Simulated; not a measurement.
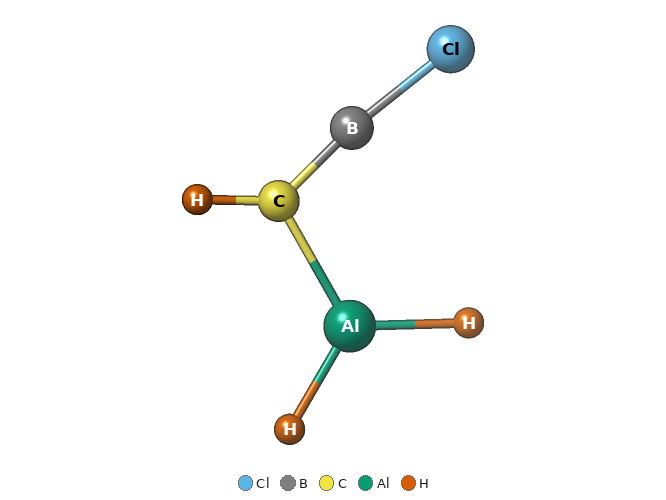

All atoms lie in one plane, which faces the viewer. Computed geometry: PBE-D4/def2-SVP optimisation. No frequency run is at hand to confirm it as a minimum.

List the symmetry elements and name the point group.

It has 1 mirror plane, so the point group is Cs. The group has 2 operations. The geometry is achiral, and symmetry allows a dipole moment.

Timing: the run behind this (7 atoms in its input) took 20 s of wall time on 2 threads of Arm Neoverse V1. The host was shared with other jobs. The program was a development build.
